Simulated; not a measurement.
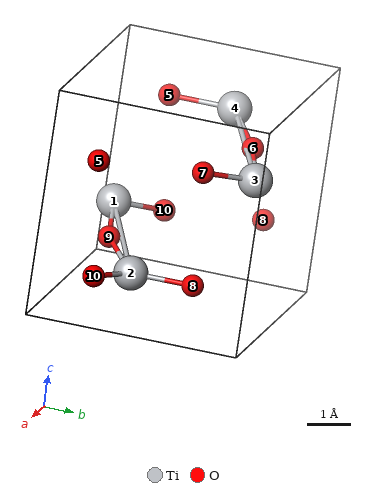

Figure 1. The input geometry (ball-and-stick view of the cell of the calculation, set on other vectors, seen slightly off an axis; atoms are numbered from 1 in the order of the input).

**Single-point calculation, with input and output: Ti$_{2}$O$_{3}$ (part 1 of 3)**

Ti$_{2}$O$_{3}$ (P1, 10 atoms in the cell), computed with DFT with r2SCAN, PAW plane waves, spin-polarised.

The structure is a deliberately distorted cell. Figures and captions count atoms from 1; the log counts them from 0 in places.

Input file
```yaml
crystal:
  lattice:
    - [5.37982565, 0.07593701, -0.01847822]
    - [3.00700279, 4.58591432, 0.02815101]
    - [2.95145033, 1.68440457, 4.37959993]
  atoms:
    - { symbol: Ti, position: [0.08362475, 0.10674052, 0.10725013], spin: 1.0 }
    - { symbol: Ti, position: [0.39992606, 0.40480681, 0.40190167], spin: 1.0 }
    - { symbol: Ti, position: [0.91896656, 0.88591524, 0.90935543], spin: 1.0 }
    - { symbol: Ti, position: [0.60385357, 0.59950931, 0.59558419], spin: 1.0 }
    - { symbol: O, position: [0.70415859, 0.79966948, 0.24166113], spin: 0.0 }
    - { symbol: O, position: [0.24223434, 0.71445381, 0.79513243], spin: 0.0 }
    - { symbol: O, position: [0.81500595, 0.2324613, 0.70171725], spin: 0.0 }
    - { symbol: O, position: [0.30827635, 0.21178139, 0.7357551], spin: 0.0 }
    - { symbol: O, position: [0.74076987, 0.30678472, 0.18930376], spin: 0.0 }
    - { symbol: O, position: [0.20189826, 0.74091614, 0.29785208], spin: 0.0 }
kpoints:
  mp_grid: { grid: [4, 4, 4], shift: [0.0, 0.0, 0.0] }
magnetization:
  spin_polarized: true
scf:
  occupations: { method: tetrahedron }
  lower_state_search: "off"
  max_iter: 200
hamiltonian:
  pseudopotentials: { kind: paw }
  xc: r2scan
basis:
  ecutwfc: 500
  fft_grid_basis: typed
output:
  forces: true
  stress: true
  eigenvalues: true
  populations: true
  elf: true
  write_potential: true
  volumetric_format: npy
  dos:
    e_range: [-12, 8]
    de: 0.05
    projected: { site_lists: { O: [O], Ti: [Ti] } }
checkpoint:
  read: saved_state
```

Machine: 2 threads of an x86-64 CPU, shared host.

Output
```
Warning: output.forces, output.stress, relax.cell or npt_langevin: where a Kohn–Sham band that disperses or a degenerate level is filled in part under the method tetrahedron, the forces or the stress that this run publishes need not agree with its energy (scf.occupations.method in the input reference, under Limitations); prefer a smearing scheme for the forces or the stress
band count auto-derived: 55 (N_el = 84.0; filled up to band 42; 54 by the electrons, moments and atoms)
Engine: dft, x86_64-unknown-linux-gnu
Pseudopotentials: kind: paw
Pseudopotential: Ti, paw, valence charge 12, recommended cutoff 500 eV (meta_gga), Ti.paw
Pseudopotential: O, paw, valence charge 6, recommended cutoff 500 eV (meta_gga), O.paw
Functional definition: r2SCAN
  parameter k0 = 0.174
  parameter k1 = 0.065
  parameter a1 = 4.9479
  exchange = r2scan_x(k0 = k0, k1 = k1, a1 = a1)
  correlation = r2scan_c
Crystal: 10 atoms, lattice volume = 106.959 Å³
Basis set: ecut = 500 eV, 2719 PW (Γ), exchange–correlation on 160×160×180 points (64 copies of the dense FFT grid, shifted against one another)
Bands: 55, of which v1, the nominal top of the filled ones, is band 42 counted from 1 (41 counted from 0)
Symmetry: 1 space group operations
Space group: P1 (ITA 1), of the structure as read, at distance tolerance 4.7e-5 Å
Magnetic group: BNS 1.1 (UNI 1), of the structure as read, at distance tolerance 4.7e-5 Å
k-points: 36 of 64 (time reversal used)
Non-local potential: Ti, projectors of the file, l = 0: 3, l = 1: 2, l = 2: 3, l = 3: 1
Non-local potential: O, projectors of the file, l = 0: 2, l = 1: 2, l = 2: 1
PAW form: soft (Blöchl's): semilocal exchange-correlation on the pseudo side does not see the compensation charge
PAW frozen core: Ti, regenerated for the run's functional (the file was generated under x = pbe(κ = 0.804, μ = 0.2195149727645171), c = pbe(β = 0.06672455060314922))
PAW frozen core: O, regenerated for the run's functional (the file was generated under x = pbe(κ = 0.804, μ = 0.2195149727645171), c = pbe(β = 0.06672455060314922))
PAW one-centre angular grid: Ti, 590 points (default); XC on 160 Gauss nodes
PAW one-centre angular grid: O, 302 points (default); XC on 160 Gauss nodes
Initial density: read from a saved state, or passed on in memory by an earlier SCF of this step, an earlier step, the calling program or the single point that the run made first
Starting moments: Σ|m| = 4 μB on 4 of 10 sites; this step starts from the density that it was given
Initial wavefunctions: pseudopotential atomic-orbital guess
Functional: x = r2scan, c = r2scan; τ floored in thin density (d = 2e-4 eV/Å³)
iter 1 solved again at ethr=5.08e-6 eV; its pass at ethr=3.10e-3 eV (dr2=4.27e-3 eV) is discarded
```

The run behind this (10 atoms in its input) took 2.9 min on 2 threads (processor not recorded). The program was a development build.
